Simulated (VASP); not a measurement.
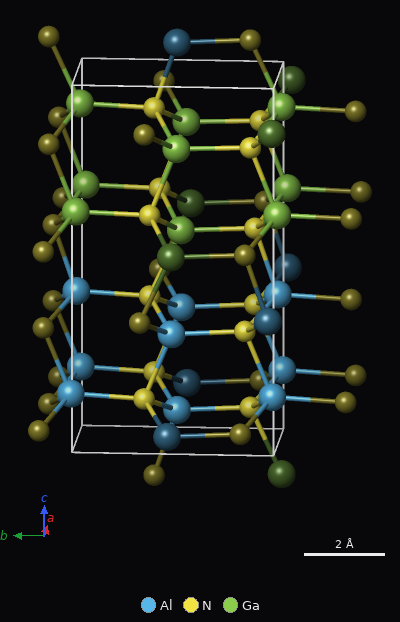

*The structure as given in the input (ball-and-stick view of the cell of the calculation, seen at an oblique angle; neighbours outside the cell are drawn fainter). An atom can appear more than once, as a periodic image.*

# Run report: AlGaN2, potential calculation (part 1 of 2)

System: AlGaN2 (interface cell, 16 atoms in the cell).
Method: Kohn-Sham DFT of a periodic cell, LDA, VASP PAW LDA potentials, recommended, no spin polarisation (VASP 6.6.1).

OSZICAR:
```
N       E                     dE             d eps       ncg     rms          rms(c)
DAV:   1     0.815688628158E+03    0.81569E+03   -0.26568E+04   528   0.137E+03
DAV:   2     0.916361688537E+01   -0.80653E+03   -0.76931E+03   592   0.411E+02
DAV:   3    -0.121488589559E+03   -0.13065E+03   -0.12788E+03   584   0.144E+02
DAV:   4    -0.130072644057E+03   -0.85841E+01   -0.85210E+01   720   0.397E+01
DAV:   5    -0.130204382438E+03   -0.13174E+00   -0.13156E+00   584   0.502E+00    0.237E+01
DAV:   6    -0.118106451800E+03    0.12098E+02   -0.29379E+01   904   0.476E+01    0.118E+01
DAV:   7    -0.117440645920E+03    0.66581E+00   -0.66105E+00   672   0.128E+01    0.642E+00
DAV:   8    -0.117278788192E+03    0.16186E+00   -0.18243E+00   672   0.129E+01    0.115E+00
DAV:   9    -0.117226829848E+03    0.51958E-01   -0.28329E-01   808   0.765E+00    0.421E-01
DAV:  10    -0.117230038475E+03   -0.32086E-02   -0.50101E-02   632   0.135E+00    0.233E-01
DAV:  11    -0.117230164346E+03   -0.12587E-03   -0.68197E-03   640   0.104E+00    0.865E-02
DAV:  12    -0.117230119335E+03    0.45010E-04   -0.93173E-04   672   0.653E-01    0.398E-02
DAV:  13    -0.117230154097E+03   -0.34762E-04   -0.44608E-04   672   0.128E-01    0.208E-02
DAV:  14    -0.117230155011E+03   -0.91339E-06   -0.38534E-05   672   0.375E-02    0.110E-02
DAV:  15    -0.117230154737E+03    0.27340E-06   -0.72540E-06   544   0.206E-02
   1 F= -.11723015E+03 E0= -.11723015E+03  d E =-.165794E-11
```

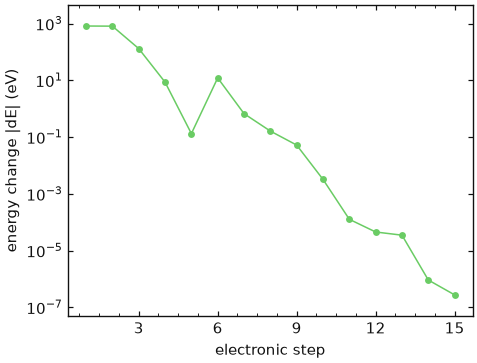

*Convergence of the self-consistent field: energy change |dE| against the electronic step.*

It takes 15 electronic steps. The density is held fixed in the first few steps, and dE rises again when its update begins.

Parts of OUTCAR:
```
PREC = Accurate
   ENCUT = 220
   EDIFF = 1E-6
   ISMEAR = 0
   LREAL = F
   LASPH = T
   NELM = 80
   ISIF = 2

 ion  position               nearest neighbor table
   1  0.000  0.006  0.160-   8 1.83   7 1.83   7 1.83   5 1.86   2 2.80   2 2.80  14 2.83  14 2.83
                             4 3.01   4 3.01   3 3.08   3 3.08   3 3.10   3 3.10
   2  0.500  0.003  0.403-  11 1.80   8 1.84   8 1.84   6 1.86   1 2.80   1 2.80  13 2.88  13 2.88
                            15 2.95   4 3.08   4 3.08   4 3.10   4 3.10  15 3.11
   3  0.500  0.503  0.084-  10 1.80   5 1.84   5 1.84   7 1.86   4 2.80   4 2.80  16 2.88  16 2.88
                            14 2.95   1 3.08   1 3.08   1 3.10   1 3.10  14 3.11
   4  0.000  0.506  0.326-   5 1.83   6 1.83   6 1.83   8 1.86   3 2.80   3 2.80  15 2.83  15 2.83
                             1 3.01   1 3.01   2 3.08   2 3.08   2 3.10   2 3.10
   5  0.000  0.642  0.149-   4 1.83   3 1.84   3 1.84   1 1.86
   6  0.500  0.640  0.393-   4 1.83   4 1.83   2 1.86  15 1.89
   7  0.500  0.140  0.094-   1 1.83   1 1.83   3 1.86  14 1.89
   8  0.000  0.142  0.338-   1 1.83   2 1.84   2 1.84   4 1.86
   9  0.000  0.615  0.649-  15 1.86  15 1.86  16 1.86  13 1.88
  10  0.500  0.617  0.905-   3 1.80  16 1.86  16 1.86  14 1.88
  11  0.500  0.117  0.582-   2 1.80  13 1.86  13 1.86  15 1.88
  12  0.000  0.115  0.838-  14 1.86  14 1.86  13 1.86  16 1.88
  13  0.000  0.981  0.656-  11 1.86  11 1.86  12 1.86   9 1.88   2 2.88   2 2.88  14 2.92  14 2.92

  14  0.500  0.984  0.914-  12 1.86  12 1.86  10 1.88   7 1.89   1 2.83   1 2.83  13 2.92  13 2.92
                             3 2.95   3 3.11
  15  0.500  0.484  0.573-   9 1.86   9 1.86  11 1.88   6 1.89   4 2.83   4 2.83  16 2.92  16 2.92
                             2 2.95   2 3.11
  16  0.000  0.481  0.831-  10 1.86  10 1.86   9 1.86  12 1.88   3 2.88   3 2.88  15 2.92  15 2.92

  LATTYP: Found a simple orthorhombic cell.
 ALAT       =     3.1561577557
 B/A-ratio  =     1.6200000000
 C/A-ratio  =     3.0143532397

  Lattice vectors:

 A1 = (   3.1561577557,   0.0000000000,   0.0000000000)
 A2 = (   0.0000000000,   5.1129755643,   0.0000000000)
 A3 = (   0.0000000000,   0.0000000000,   9.5137743560)

Analysis of symmetry for initial positions (statically):
=====================================================================
 Subroutine PRICEL returns:
 Original cell was already a primitive cell.

 Routine SETGRP: Setting up the symmetry group for a
 simple orthorhombic supercell.

 Subroutine GETGRP returns: Found  4 space group operations
 (whereof  2 operations were pure point group operations)
 out of a pool of  8 trial point group operations.

The static configuration has the point symmetry C_1h.
 The point group associated with its full space group is C_2v.

Analysis of symmetry for dynamics (positions and initial velocities):
=====================================================================
 Subroutine PRICEL returns:
 Original cell was already a primitive cell.

 Routine SETGRP: Setting up the symmetry group for a
 simple orthorhombic supercell.

 Subroutine GETGRP returns: Found  4 space group operations
 (whereof  2 operations were pure point group operations)
 out of a pool of  8 trial point group operations.

The dynamic configuration has the point symmetry C_1h.
 The point group associated with its full space group is C_2v.

 Subroutine INISYM returns: Found  4 space group operations
 (whereof  2 operations are pure point group operations),
 and found     1 'primitive' translations

----------------------------------------------------------------------------------------

                                     Primitive cell

  volume of cell :     153.5272

  direct lattice vectors                    reciprocal lattice vectors
     3.156157756  0.000000000  0.000000000     0.316840943  0.000000000  0.000000000
     0.000000000  5.112975564  0.000000000     0.000000000  0.195580829  0.000000000
     0.000000000  0.000000000  9.513774356     0.000000000  0.000000000  0.105110754

  length of vectors
     3.156157756  5.112975564  9.513774356     0.316840943  0.195580829  0.105110754

  position of ions in fractional coordinates (direct lattice)
     0.000000000  0.005922263  0.160318722
     0.500000000  0.002922797  0.402921105
     0.500000000  0.502922797  0.083777153
     0.000000000  0.505922263  0.326379536
     0.000000000  0.641992901  0.149026763
     0.500000000  0.639602394  0.392503188
     0.500000000  0.139602394  0.094195070
     0.000000000  0.141992901  0.337671496
     0.000000000  0.614710673  0.648981202
     0.500000000  0.617269385  0.904894651
     0.500000000  0.117269385  0.581803607
     0.000000000  0.114710673  0.837717056
     0.000000000  0.981286410  0.655584099
     0.500000000  0.984293178  0.913753964
     0.500000000  0.484293178  0.572944294
     0.000000000  0.481286410  0.831114159

  ion indices of the primitive-cell ions
   primitive index   ion index
                 1           1
                 2           2
                 3           3
                 4           4
                 5           5
                 6           6
                 7           7
                 8           8
                 9           9
                10          10
                11          11
                12          12
                13          13
                14          14
                15          15
                16          16

----------------------------------------------------------------------------------------

 KPOINTS: regular mesh

Automatic generation of k-mesh.
 Grid dimensions read from file:
 generate k-points for:    3    2    1

 Generating k-lattice:

  Cartesian coordinates                     Fractional coordinates (reciprocal lattice)
     0.105613648  0.000000000  0.000000000     0.333333333  0.000000000  0.000000000
     0.000000000  0.097790415  0.000000000     0.000000000  0.500000000  0.000000000
     0.000000000  0.000000000  0.105110754     0.000000000  0.000000000  1.000000000

  Length of vectors
     0.105613648  0.097790415  0.105110754

  Shift w.r.t. Gamma in fractional coordinates (k-lattice)
     0.000000000  0.000000000  0.000000000

 Subroutine IBZKPT returns following result:
 ===========================================

 Found      4 irreducible k-points:

 Following reciprocal coordinates:
            Coordinates               Weight
  0.000000  0.000000  0.000000      1.000000
  0.333333  0.000000  0.000000      2.000000
  0.000000  0.500000  0.000000      1.000000
  0.333333  0.500000  0.000000      2.000000
   k-points           NKPTS =      4   k-points in BZ     NKDIM =      4   number of bands    NBANDS=     64
   number of dos      NEDOS =    301   number of ions     NIONS =     16
   total plane-waves  NPLWV =  21504
   dimension x,y,z NGX =    16 NGY =   28 NGZ =   48
   dimension x,y,z NGXF=    32 NGYF=   56 NGZF=   96
   ions per type =               4   8   4
   NGX,Y,Z   is equivalent  to a cutoff of   8.43,  9.10,  8.39 a.u.
   NGXF,Y,Z  is equivalent  to a cutoff of  16.86, 18.21, 16.78 a.u.
 SYSTEM =  unknown system
   PREC   = accura    normal or accurate (medium, high low for compatibility)
   ISTART =      0    job   : 0-new  1-cont  2-samecut
   ICHARG =      2    charge: 1-file 2-atom 10-const
   ISPIN  =      1    spin polarized calculation?
   LNONCOLLINEAR =      F non collinear calculations
   LSORBIT =      F    spin-orbit coupling
   LASPH  =      T    aspherical Exc in radial PAW
   ENCUT  =  220.0 eV  16.17 Ry    4.02 a.u.   3.82  6.18 11.51*2*pi/ulx,y,z
   NELM   =     80;   NELMIN=  2; NELMDL= -5     # of ELM steps
   EDIFF  = 0.1E-05   stopping-criterion for ELM
   LREAL  =      F    real-space projection
   EDIFFG = 0.1E-04   stopping-criterion for IOM
   NSW    =      0    number of steps for IOM
   IBRION =     -1    ionic relax: 0-MD 1-quasi-New 2-CG
   NFREE  =      0    steps in history (QN), initial steepest desc. (CG)
   ISIF   =      2    stress and relaxation
   ISYM   =      2    0-nonsym 1-usesym 2-fastsym
   POTIM  = 0.5000    time-step for ionic-motion
   TEBEG  =    0.0;   TEEND  =   0.0 temperature during run
   PSTRESS=    0.0 pullay stress
   NELECT =     104.0000    total number of electrons
   NUPDOWN=      -1.0000    fix difference up-down
   EMIN   =  10.00;   EMAX   =-10.00  energy-range for DOS
   EFERMI =   0.00;   METHOD = LEGACY
   ISMEAR =     0;   SIGMA  =   0.05  broadening in eV -4-tet -1-fermi 0-gaus
   EFERMI_NEDOS =   21; number of points for ismear=-14 and -15
   IALGO  =     38    algorithm
   IMIX   =      4    mixing-type and parameters
     AMIX     =   0.40;   BMIX     =  1.00
     AMIX_MAG =   1.60;   BMIX_MAG =  1.00
  volume/ion in A,a.u.               =       9.60        64.75
  Fermi-wavevector in a.u.,A,eV,Ry     =   1.437775  2.717000 28.125913  2.067196
  Thomas-Fermi vector in A             =   2.556815
   LORBIT       =      0    0 simple, 1 ext, 2 COOP (PROOUT), +10 PAW based schemes
   GGA     = CA    functional components
   LHFCALC =     F    Hartree Fock is set to
   AEXX    =    0.0000 exact exchange contribution
   IVDW    =     0    specifies the selected vdW correction
   LEPSILON=     F    determine dielectric tensor
   LRPA    =     F    only Hartree local field effects (RPA)
 non-spin polarized calculation
 Gauss-broadening in eV      SIGMA  =   0.05
  energy-cutoff  :      220.00
  volume of cell :      153.53
 maximum number of plane-waves:      1148
 NGX is ok and might be reduce to    16
   NGX =  7   NGY = 13   NGZ = 23

 number of electron     104.0000196 magnetization

 Free energy of the ion-electron system (eV)
  ---------------------------------------------------
  ext. energy  EPLUGINS =         0.00000000
  ---------------------------------------------------
  free energy    TOTEN  =      -117.23015474 eV

  energy without entropy =     -117.23015474  energy(sigma->0) =     -117.23015474

 E-fermi :   7.7902     XC(G=0): -12.3947     alpha+bet :-16.5676

 val. band max:        7.5569615304   @ k =   0.0000   0.0000   0.0000
 cond. band min:      10.1816206686   @ k =   0.0000   0.0000   0.0000
 fundamental gap:      2.6246591382
 Fermi energy:         7.7902295584

 k-point     1 :       0.0000    0.0000    0.0000
  band No.  band energies     occupation
      1      -9.9563      2.00000
      2      -9.1246      2.00000
      3      -8.9546      2.00000
      4      -8.6821      2.00000
      5      -8.3584      2.00000
      6      -8.0136      2.00000
      7      -7.1243      2.00000
      8      -7.1132      2.00000
      9      -6.6401      2.00000
     10      -6.6105      2.00000
     11      -6.6063      2.00000
     12      -6.5770      2.00000
     13      -6.4914      2.00000
     14      -6.4884      2.00000
     15      -6.4128      2.00000
     16      -6.3479      2.00000
     17      -6.3343      2.00000
     18      -6.2709      2.00000
     19      -6.2653      2.00000
     20      -6.2065      2.00000
     21      -6.1764      2.00000
     22      -6.1760      2.00000
     23      -6.0777      2.00000
     24      -6.0639      2.00000
     25      -5.6393      2.00000
     26      -5.3287      2.00000
     27      -4.6615      2.00000
     28      -4.3304      2.00000
     29      -0.7400      2.00000
     30       0.1952      2.00000
     31       0.6429      2.00000
     32       0.9119      2.00000
     33       2.4216      2.00000
     34       3.0549      2.00000
     35       3.5507      2.00000
     36       3.6999      2.00000
     37       3.7150      2.00000
     38       4.4897      2.00000
     39       4.5723      2.00000
     40       4.5886      2.00000
     41       4.7097      2.00000
     42       5.1661      2.00000
     43       5.1910      2.00000
     44       5.8662      2.00000
     45       5.8781      2.00000
     46       5.8963      2.00000
     47       6.2204      2.00000
     48       6.2489      2.00000
     49       6.8360      2.00000
     50       6.9304      2.00000
     51       7.1531      2.00000
     52       7.5570      2.00000
     53      10.1816      0.00000
     54      11.4113      0.00000
     55      11.7122      0.00000
     56      12.3021      0.00000
     57      12.4825      0.00000
     58      13.0183      0.00000
     59      13.4252      0.00000
     60      13.9006      0.00000
     61      14.3441      0.00000
     62      14.8164      0.00000
     63      14.9943      0.00000
     64      16.1644      0.00000
```

The VASP run behind this (16 atoms in its input) took 4.3 s on 8 MPI ranks of Intel Xeon Platinum 8559C (Emerald Rapids). Command: `mpirun -np 8 vasp_std > vasp.out`. The host was shared with other jobs.
